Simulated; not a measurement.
Run report: CH5AlMgSi, geometry relaxation

CH5AlMgSi, set up with RKS BHLYP-D4/6-31G*.

It belongs to a series of runs on one base structure; here: end point A relaxed.

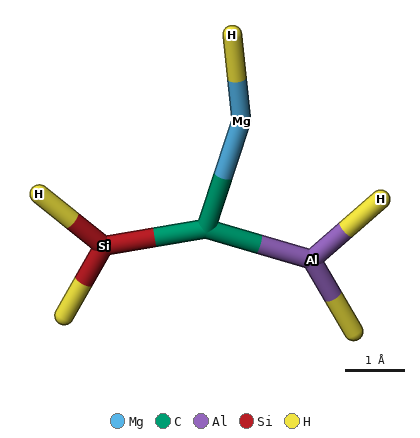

**Figure 1.** The input geometry (stick view, seen at a tilt). Sticks mark near contacts. Bond lengths as drawn: Al–C 1.91 Å, Al–H 1.56 to 1.63 Å, C–Mg 2.14 Å, C–Si 1.76 Å, H–Mg 1.66 Å and H–Si 1.47 to 1.50 Å.

### Input file
```yaml
crystal:
  periodic: [false, false, false]
  atoms:
    - { symbol: Mg, position_ang: [-1.06225, 1.30852, -0.74004] }
    - { symbol: C, position_ang: [0.11648, -0.26835, 0.10681] }
    - { symbol: Al, position_ang: [1.6489, 0.85009, 0.31785] }
    - { symbol: Si, position_ang: [-0.69719, -1.81841, 0.27965] }
    - { symbol: H, position_ang: [-2.39433, 2.06472, -1.38924] }
    - { symbol: H, position_ang: [1.5026, 2.39349, -0.17077] }
    - { symbol: H, position_ang: [3.10629, 0.69258, 0.86286] }
    - { symbol: H, position_ang: [-2.10012, -2.16742, -0.10406] }
    - { symbol: H, position_ang: [-0.12038, -3.05523, 0.83693] }
basis:
  gaussian: { orbitals: "6-31G*" }
hamiltonian:
  xc: bhlyp
  dispersion: d4
relax:
  f_tol: 0.015
  max_steps: 40
```

Hardware: 1 CPU thread, shared host.

Launch command:
```bash
dft run input.yaml --threads 1 --pin off --max-ram 2048MiB --backend cpu --events-out ev --progress --plain --runs-dir out
```

### Output
```
Error: YAML parse error: error: line 16 column 7: hamiltonian.xc: unknown variant `bhlyp`, expected one of `lda`, `lda-pw`, `pw92`, `pbe`, `pbesol`, `rpbe`, `revpbe`, `blyp`, `pbe0`, `revpbe0`, `b3lyp`, `b3lyp5`, `hse06`, `wpbeh`, `hiss`, `lc_wpbe`, `cam_b3lyp`, `hf`, `r2scan`, `r2scanh`, `r2scan0`, `r2scan50`
  --> <input>:16:7
   |
14 |   gaussian: { orbitals: "6-31G*" }
15 | hamiltonian:
16 |   xc: bhlyp
   |       ^ hamiltonian.xc: unknown variant `bhlyp`, expected one of `lda`, `lda-pw`, `pw92`, `pbe`, `pbesol`, `rpbe`, `revpbe`, `blyp`, `pbe0`, `revpbe0`, `b3lyp`, `b3lyp5`, `hse06`, `wpbeh`, `hiss`, `lc_wpbe`, `cam_b3lyp`, `hf`, `r2scan`, `r2scanh`, `r2scan0`, `r2scan50`
17 |   dispersion: d4
18 | relax:
   |
```

### Outcome

```json
{"quantity": "outcome", "value": "refused by the program"}
```

The program refused the input: “YAML parse error: error: line 16 column 7: hamiltonian.xc: unknown variant `bhlyp`, expected one of `lda`, `lda-pw`, `pw92`, `pbe`, `pbesol`, `rpbe`, `revpbe`, `blyp`, `pbe0`, `revpbe0`, `b3lyp`, `b3lyp5`, `hse06`, `wpbeh`, `hiss`, `lc_wpbe`, `cam_b3lyp`, `hf`, `r2scan`, `r2scanh`, `r2scan0`, `r2scan50` --> …”

Run time: the BHLYP-D4/6-31G* relaxation behind this (9 atoms in its input) lasted 0.01 s of wall time on one thread (processor not recorded). The program was a development build.
